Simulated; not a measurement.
**Geometry relaxation of Si₂H₆**

The run: geometry relaxation of Si₂H₆. Method and program: RKS PBE0-D4/6-31G*.

The input holds or restrains some coordinates. It belongs to a series of runs on one base structure; here: pulled along the bonds that form and break, towards end B. Figures and captions count atoms from 1; the log counts them from 0 in places.

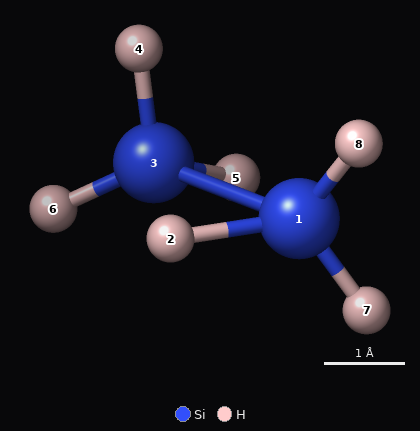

Fig. 1: The starting structure (ball-and-stick view, seen at a tilt; atoms are numbered from 1 in the order of the input). Bond lengths as drawn: H–Si 1.46 to 1.66 Å and Si–Si 2.42 Å.

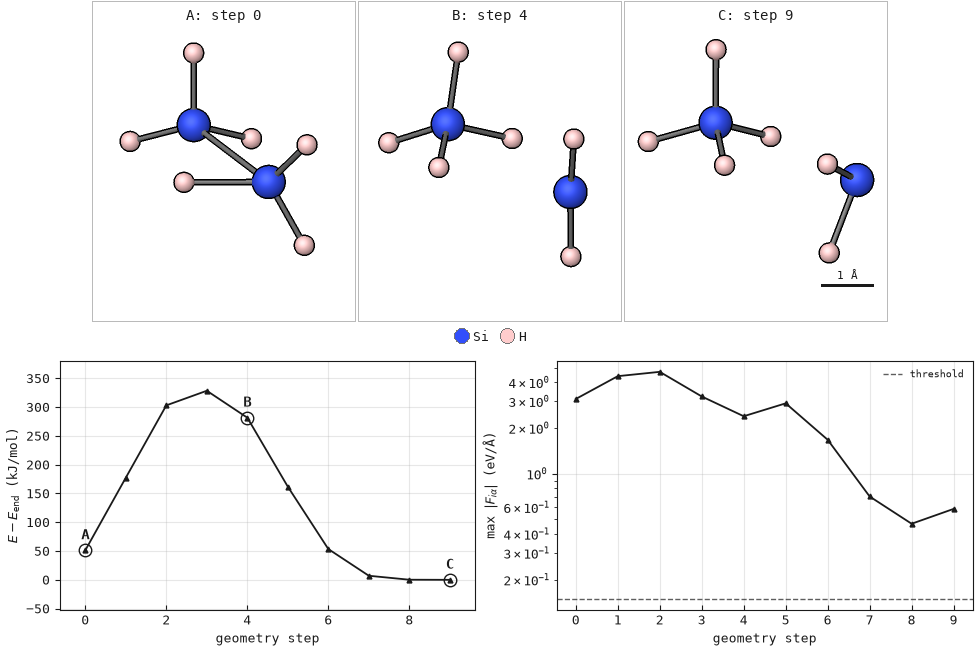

Fig. 2: Frames of the restrained relaxation (ball-and-stick view, seen at a tilt) above the curves, on which the letters mark them (the first geometry is step 0 here and step 1 in the log).

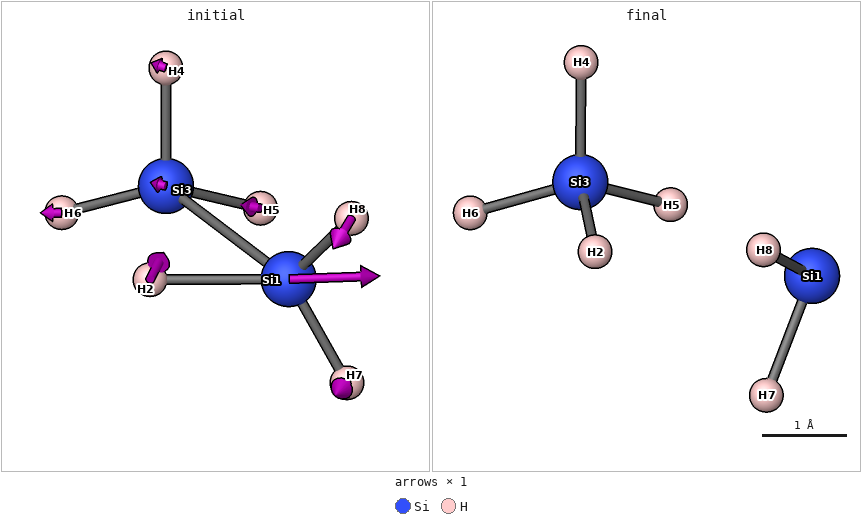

Fig. 3: Before (left) and after (right) the restrained relaxation, at one scale (ball-and-stick view, seen at a tilt). The pink arrows give the displacements, at true length. Over 9 geometry steps the energy falls by 51.3 kJ/mol. The largest force component goes from 3.1 to 0.59 eV/Å. Si1 moves most after the best rigid fit: 1.10 Å. Largest moves by element: Si 1.10 Å, H 0.64 Å. Distances before and after: Si1–Si3 2.420 → 3.419 Å, Si1–H2 1.660 → 2.649 Å, H2–Si3 2.001 → 1.477 Å, Si1–H7 1.459 → 1.529 Å. New bonds form: H2–Si3 (2.00 → 1.48 Å). Bonds break: Si1–H2 (1.66 → 2.65 Å), Si1–Si3 (2.42 → 3.42 Å). Among the angles that change: H7–Si1–H8 109.5° → 91.0°. (Atoms are counted from 1 in the order of the input.)

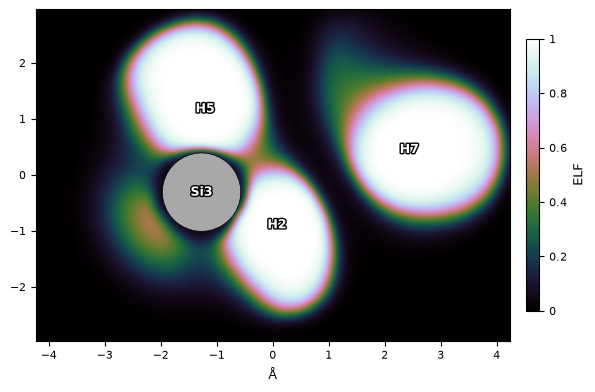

Fig. 4: Electron localisation function on the plane of atoms H2, Si3 and H5. Grey discs, where drawn, cover atomic cores. Atoms in the plane: H and Si. Si–H (1.48 Å): the ELF climbs to about 1 towards the hydrogen, as it does in any bond to H.

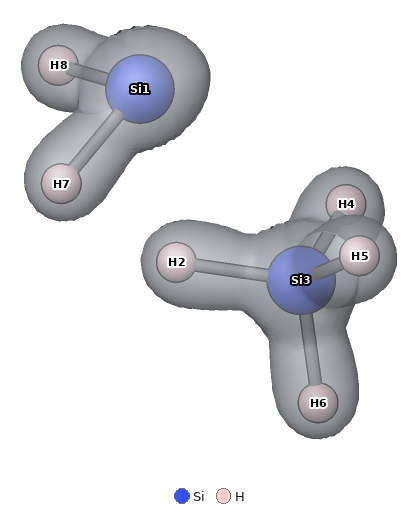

Fig. 5: Isosurface of the electron density at 0.5 e/Å³ (grey), seen at an oblique angle. At this value the surface falls into two separate pieces. It is pinched off along the Si···Si (3.42 Å) contacts. On the grid the lowest density along these lines, outside the cores, is 0.07 e/Å³ (Si···Si, 3.42 Å) and 0.77 e/Å³ (Si–H, 1.48 Å).

The input that produced these results follows, with the program's output.

Input:
```yaml
crystal:
  periodic: [false, false, false]
  atoms:
    - { symbol: Si, position_ang: [0.0, 0.0, 0.0] }
    - { symbol: H, position_ang: [0.6135, 0.0, 1.5424] }
    - { symbol: Si, position_ang: [2.355, 0.0, 0.5572] }
    - { symbol: H, position_ang: [2.8123, -1.3762, 0.3886] }
    - { symbol: H, position_ang: [2.4188, 0.6939, -0.7257] }
    - { symbol: H, position_ang: [3.2126, 0.6823, 1.522] }
    - { symbol: H, position_ang: [-0.6877, 1.1914, -0.4862] }
    - { symbol: H, position_ang: [-0.6877, -1.1914, -0.4862] }
basis:
  gaussian: { orbitals: "6-31G*" }
hamiltonian:
  xc: pbe0
  dispersion: d4
relax:
  f_tol: 0.15
  max_steps: 25
  restrain:
    - { distance: [1, 2], at: 1.46, k: 30.0 }
    - { distance: [0, 1], at: 2.66, k: 30.0 }
    - { distance: [0, 2], at: 3.42, k: 30.0 }
output:
  orbitals: {}
```

Launched with:
```bash
dft run input.yaml --threads 1 --pin off --max-ram 2048MiB --backend cpu --events-out ev --progress --plain --runs-dir out
```

The program's output:
```
The last accepted step is kept in [file] (removed where the run ends without a failure and the disk answers)
Engine: dft, aarch64-unknown-linux-gnu
Functional definition: PBE0
  parameter a = 0.25
  parameter kappa = 0.804
  parameter beta = 0.06672455060314922
  exchange = (1 - a)*pbe_x(kappa = kappa, mu = beta*pi^2/3) + a*exact_x
  correlation = pbe_c(beta = beta)
550 factors; integrals over basis functions are off by at most 7.0e-4 eV
mean field evaluation 1: about -15841.3270 eV, gradient 8.6e0 eV
mean field evaluation 2: about -15841.5612 eV, gradient 5.1e0 eV
mean field evaluation 4: about -15841.6685 eV, gradient 4.4e-1 eV
mean field evaluation 8: about -15841.6830 eV, gradient 2.6e-3 eV
mean field -15841.68298051 eV, -582.1711116553 hartree, gradient 8.0e-5 eV, S^2 0.000000; 0 other end points of the search recorded, 0 dependent functions left out
the calculation of the forces begins
reference -15841.68300962 eV, -582.1711127250 hartree; 17, 17 occupied and 33, 33 virtual orbitals, 550 factors
relax step   1: F+E_penalty+E_count = -15841.79406549 eV  Δ(F+E_penalty+E_count) = +0.000e0 eV  max|allowed force component| = 3.107e0 eV/Å  E_restraint = 34.38933305 eV  max|allowed force component, restraints' pulls added| = 3.865e1 eV/Å  Δτ_max = 0.0000 Å  (22 SCF iters, accepted)
  distance H 1 - Si 2 = 2.0009 Å
  distance Si 0 - H 1 = 1.6599 Å
  distance Si 0 - Si 2 = 2.4200 Å
these checks for a lower state are left out or cut short: starts, cluster_reference, orbital_swaps, neighbouring_geometries, increment
550 factors; integrals over basis functions are off by at most 7.0e-4 eV
mean field evaluation 16: about -15840.3550 eV, gradient 3.4e-1 eV
mean field -15840.35699368 eV, -582.1223825380 hartree, gradient 1.7e-5 eV, S^2 0.000000; 0 other end points of the search recorded, 0 dependent functions left out
[... from here on the field's lines of each further geometry are left out, up to the last ...]
relax step   2: F+E_penalty+E_count = -15840.48707053 eV  Δ(F+E_penalty+E_count) = +1.307e0 eV  max|allowed force component| = 4.392e0 eV/Å  E_restraint = 20.04180963 eV  max|allowed force component, restraints' pulls added| = 2.744e1 eV/Å  Δτ_max = 0.1971 Å  (28 SCF iters, accepted)
relax step   3: F+E_penalty+E_count = -15839.18445085 eV  Δ(F+E_penalty+E_count) = +1.303e0 eV  max|allowed force component| = 4.689e0 eV/Å  E_restraint = 9.27000398 eV  max|allowed force component, restraints' pulls added| = 1.762e1 eV/Å  Δτ_max = 0.1948 Å  (30 SCF iters, accepted)
relax step   4: F+E_penalty+E_count = -15838.92130938 eV  Δ(F+E_penalty+E_count) = +2.631e-1 eV  max|allowed force component| = 3.227e0 eV/Å  E_restraint = 2.61922230 eV  max|allowed force component, restraints' pulls added| = 8.925e0 eV/Å  Δτ_max = 0.1923 Å  (30 SCF iters, accepted)
relax step   5: F+E_penalty+E_count = -15839.40616524 eV  Δ(F+E_penalty+E_count) = -4.849e-1 eV  max|allowed force component| = 2.391e0 eV/Å  E_restraint = 0.25149778 eV  max|allowed force component, restraints' pulls added| = 2.093e0 eV/Å  Δτ_max = 0.1941 Å  (33 SCF iters, accepted)
relax step   6: F+E_penalty+E_count = -15840.64865426 eV  Δ(F+E_penalty+E_count) = -1.242e0 eV  max|allowed force component| = 2.909e0 eV/Å  E_restraint = 0.07171702 eV  max|allowed force component, restraints' pulls added| = 2.598e0 eV/Å  Δτ_max = 0.1950 Å  (32 SCF iters, accepted)
relax step   7: F+E_penalty+E_count = -15841.77120328 eV  Δ(F+E_penalty+E_count) = -1.123e0 eV  max|allowed force component| = 1.673e0 eV/Å  E_restraint = 0.05217176 eV  max|allowed force component, restraints' pulls added| = 1.952e0 eV/Å  Δτ_max = 0.2000 Å  (26 SCF iters, accepted)
relax step   8: F+E_penalty+E_count = -15842.25212183 eV  Δ(F+E_penalty+E_count) = -4.809e-1 eV  max|allowed force component| = 7.077e-1 eV/Å  E_restraint = 0.01895700 eV  max|allowed force component, restraints' pulls added| = 1.135e0 eV/Å  Δτ_max = 0.1949 Å  (24 SCF iters, accepted)
relax step   9: F+E_penalty+E_count = -15842.32359072 eV  Δ(F+E_penalty+E_count) = -7.147e-2 eV  max|allowed force component| = 4.680e-1 eV/Å  E_restraint = 0.01043009 eV  max|allowed force component, restraints' pulls added| = 3.994e-1 eV/Å  Δτ_max = 0.1048 Å  (25 SCF iters, accepted)
the calculation of the forces begins
reference -15842.21471308 eV, -582.1906524668 hartree; 17, 17 occupied and 33, 33 virtual orbitals, 550 factors
relax step  10: F+E_penalty+E_count = -15842.32551316 eV  Δ(F+E_penalty+E_count) = -1.922e-3 eV  max|allowed force component| = 5.862e-1 eV/Å  E_restraint = 0.00592162 eV  max|allowed force component, restraints' pulls added| = 9.274e-2 eV/Å  Δτ_max = 0.0227 Å  (22 SCF iters, accepted)
  distance H 1 - Si 2 = 1.4767 Å
  distance Si 0 - H 1 = 2.6492 Å
  distance Si 0 - Si 2 = 3.4194 Å
550 factors; integrals over basis functions are off by at most 7.5e-4 eV
mean field -15842.21468520 eV, -582.1906514424 hartree, gradient 9.2e-6 eV, S^2 0.000000; 1 other end points of the search recorded, 0 dependent functions left out
the calculation of the forces begins
reference -15842.21471308 eV, -582.1906524668 hartree; 17, 17 occupied and 33, 33 virtual orbitals, 550 factors
Total energy: -15842.32554103 eV, -582.1947253191 hartree
Atom 0 at    -0.443679    -0.056925    -1.006943 Å, force     0.113218    -0.025472     0.248929 eV/Å
Atom 1 at     1.109632     0.004751     1.138227 Å, force    -0.586188    -0.008675    -0.077557 eV/Å
Atom 2 at     2.519310     0.008618     0.698499 Å, force     0.489010     0.001811    -0.165968 eV/Å
Atom 3 at     2.964429    -1.396238     0.513032 Å, force    -0.007063     0.009524    -0.012377 eV/Å
Atom 4 at     2.671687     0.772570    -0.566075 Å, force     0.014129     0.004770     0.021951 eV/Å
Atom 5 at     3.303129     0.665026     1.777846 Å, force    -0.009577    -0.002946     0.025475 eV/Å
Atom 6 at    -1.013522     1.090649    -0.172626 Å, force    -0.003686     0.018872    -0.031511 eV/Å
Atom 7 at    -1.074185    -1.088451    -0.069860 Å, force    -0.009843     0.002117    -0.008943 eV/Å
Dipole moment:     0.091088     0.017134     0.142787 e Å
```

Trajectory as extended XYZ (Å, eV, eV/Å), 10 frames, from step=1 to step=10:
```
8
Properties=species:S:1:pos:R:3:forces:R:3 step=1 energy=-15841.79407
Si    0.0000    0.0000    0.0000    1.6278  -0.3639   2.2680
H     0.6135    0.0000    1.5424   -2.5308   0.1077  -0.2667
Si    2.3550    0.0000    0.5572   -0.5768  -0.1664  -3.1071
H     2.8123   -1.3762    0.3886    0.1851  -0.5094   0.0668
H     2.4188    0.6939   -0.7257    1.6885   0.5731  -0.4877
H     3.2126    0.6823    1.5220   -0.4747   0.3547   0.8673
H    -0.6877    1.1914   -0.4862    0.1122   0.6348   0.2608
H    -0.6877   -1.1914   -0.4862   -0.0312  -0.6305   0.3986
8
Properties=species:S:1:pos:R:3:forces:R:3 step=2 energy=-15840.48707
Si   -0.1554   -0.0020   -0.1212    4.3916  -0.2343   3.2521
H     0.7291    0.0007    1.6103   -1.8556   0.0711  -1.1645
Si    2.3988   -0.0008    0.6048   -2.2895  -0.2002  -3.8982
H     2.8145   -1.3804    0.3898    0.1512  -0.5365   0.1795
H     2.4303    0.6948   -0.7226    1.3080   0.2152   0.3323
H     3.2147    0.6881    1.5335    0.2580   0.7557   1.4997
H    -0.6969    1.2081   -0.4916   -0.8854   2.2214  -0.1675
H    -0.6981   -1.2084   -0.4909   -1.0783  -2.2923  -0.0335
8
Properties=species:S:1:pos:R:3:forces:R:3 step=3 energy=-15839.18445
Si   -0.3106   -0.0037   -0.2389    4.6891  -0.0789   2.1237
H     0.8751    0.0013    1.6432   -0.5551   0.0253  -1.3300
Si    2.4244   -0.0026    0.6668   -3.1581  -0.3521  -3.9694
H     2.8150   -1.3843    0.3928    0.0895  -0.4415   0.2983
H     2.4383    0.6935   -0.7124    0.7638  -0.1213   1.1000
H     3.2219    0.6973    1.5512    1.1104   1.1333   1.9629
H    -0.7120    1.2381   -0.4963   -1.3637   3.5742  -0.1526
H    -0.7152   -1.2396   -0.4944   -1.5759  -3.7391  -0.0329
8
Properties=species:S:1:pos:R:3:forces:R:3 step=4 energy=-15838.92131
Si   -0.4620   -0.0042   -0.3575    3.1655  -0.0781   0.1634
H     1.0392    0.0010    1.6333    0.2338  -0.0282  -1.2041
Si    2.4380   -0.0077    0.7286   -2.8134  -0.1960  -3.2273
H     2.8152   -1.3897    0.3992    0.0911  -0.3176   0.3857
H     2.4427    0.6874   -0.6855    0.2424  -0.3113   1.5055
H     3.2478    0.7178    1.5854    1.4682   1.0256   1.6985
H    -0.7388    1.3053   -0.4976   -1.1220   3.0575   0.2808
H    -0.7453   -1.3098   -0.4938   -1.2656  -3.1520   0.3976
8
Properties=species:S:1:pos:R:3:forces:R:3 step=5 energy=-15839.40617
Si   -0.5876   -0.0060   -0.5056    2.3910  -0.0259  -1.3928
H     1.1609   -0.0031    1.5356   -0.5162  -0.0182  -0.3740
Si    2.4626   -0.0057    0.7663   -0.8841   0.0274  -2.3129
H     2.8198   -1.3987    0.4193    0.1699  -0.1588   0.4054
H     2.4389    0.6742   -0.6179   -0.0037  -0.1507   1.0592
H     3.3091    0.7468    1.6365    0.9524   0.3864   0.8698
H    -0.7781    1.3948   -0.4657   -1.0142   1.1053   0.8260
H    -0.7887   -1.4022   -0.4563   -1.0951  -1.1656   0.9193
8
Properties=species:S:1:pos:R:3:forces:R:3 step=6 energy=-15840.64865
Si   -0.5470   -0.0104   -0.6963    2.7542  -0.1080  -2.9085
H     1.1579   -0.0018    1.4044   -0.4410   0.0148  -0.1006
Si    2.5070    0.0016    0.7577   -0.4055  -0.0170  -0.9810
H     2.8430   -1.4121    0.4592    0.2162  -0.0307   0.2831
H     2.4451    0.6863   -0.5658    0.0974   0.1187   0.2470
H     3.3645    0.7487    1.6832    0.3793  -0.0216   0.3221
H    -0.8577    1.4155   -0.3747   -1.2692  -0.2285   1.5456
H    -0.8760   -1.4277   -0.3556   -1.3316   0.2722   1.5923
8
Properties=species:S:1:pos:R:3:forces:R:3 step=7 energy=-15841.77120
Si   -0.4982   -0.0312   -0.8682    1.3912  -0.1826  -1.6734
H     1.1414    0.0045    1.2907   -0.5374   0.0098  -0.1543
Si    2.5138    0.0088    0.7216   -0.1557  -0.0562  -0.5254
H     2.8635   -1.4116    0.4663    0.2034   0.0327   0.1633
H     2.5381    0.7305   -0.5820    0.0683   0.0638   0.1708
H     3.3026    0.7166    1.7464    0.3157  -0.0333   0.1171
H    -0.8845    1.3074   -0.2664   -0.6538  -0.4759   0.9673
H    -0.9398   -1.3251   -0.1963   -0.6316   0.6419   0.9346
8
Properties=species:S:1:pos:R:3:forces:R:3 step=8 energy=-15842.25212
Si   -0.4371   -0.0433   -1.0216   -0.0633  -0.1082   0.6049
H     1.0956    0.0018    1.1767   -0.3275   0.0028  -0.0955
Si    2.5113    0.0084    0.7148   -0.0561   0.0043  -0.3296
H     2.9007   -1.4068    0.4901    0.1380   0.0329   0.0769
H     2.5869    0.7533   -0.5749    0.0970  -0.0012   0.1159
H     3.2976    0.6945    1.7681    0.0947  -0.0460   0.0284
H    -0.9284    1.1723   -0.1653    0.0184  -0.5923  -0.1473
H    -0.9898   -1.1802   -0.0759    0.0988   0.7077  -0.2538
8
Properties=species:S:1:pos:R:3:forces:R:3 step=9 energy=-15842.32359
Si   -0.4343   -0.0488   -1.0150   -0.0039  -0.0554   0.4335
H     1.1023    0.0014    1.1407   -0.4680  -0.0046  -0.0933
Si    2.5183    0.0074    0.7003    0.3018   0.0093  -0.2056
H     2.9534   -1.4011    0.5177    0.0225   0.0240  -0.0131
H     2.6501    0.7683   -0.5718    0.0451  -0.0264   0.0642
H     3.3014    0.6725    1.7725    0.0108   0.0013   0.0376
H    -0.9990    1.0988   -0.1613    0.0348  -0.0883  -0.1019
H    -1.0554   -1.0986   -0.0710    0.0570   0.1402  -0.1215
8
Properties=species:S:1:pos:R:3:forces:R:3 step=10 energy=-15842.32551
Si   -0.4437   -0.0569   -1.0069    0.1132  -0.0255   0.2489
H     1.1096    0.0048    1.1382   -0.5862  -0.0087  -0.0776
Si    2.5193    0.0086    0.6985    0.4890   0.0018  -0.1660
H     2.9644   -1.3962    0.5130   -0.0071   0.0095  -0.0124
H     2.6717    0.7726   -0.5661    0.0141   0.0048   0.0220
H     3.3031    0.6650    1.7778   -0.0096  -0.0029   0.0255
H    -1.0135    1.0906   -0.1726   -0.0037   0.0189  -0.0315
H    -1.0742   -1.0885   -0.0699   -0.0098   0.0021  -0.0089
```

Key numbers:

| quantity | value |
| --- | --- |
| outcome | converged under the restraints of the input |
| total energy | −15842.3255 eV |
| mean-field energy | −15842.2147 eV |
| largest force (length of the vector) at the end, held atoms and coordinates included | 0.591 eV/Å |
| hardware | 1 thread of Arm Neoverse V2, 24 GiB of memory available, shared host |
| wall time | 17 s |
| peak memory | 0.098 GiB |
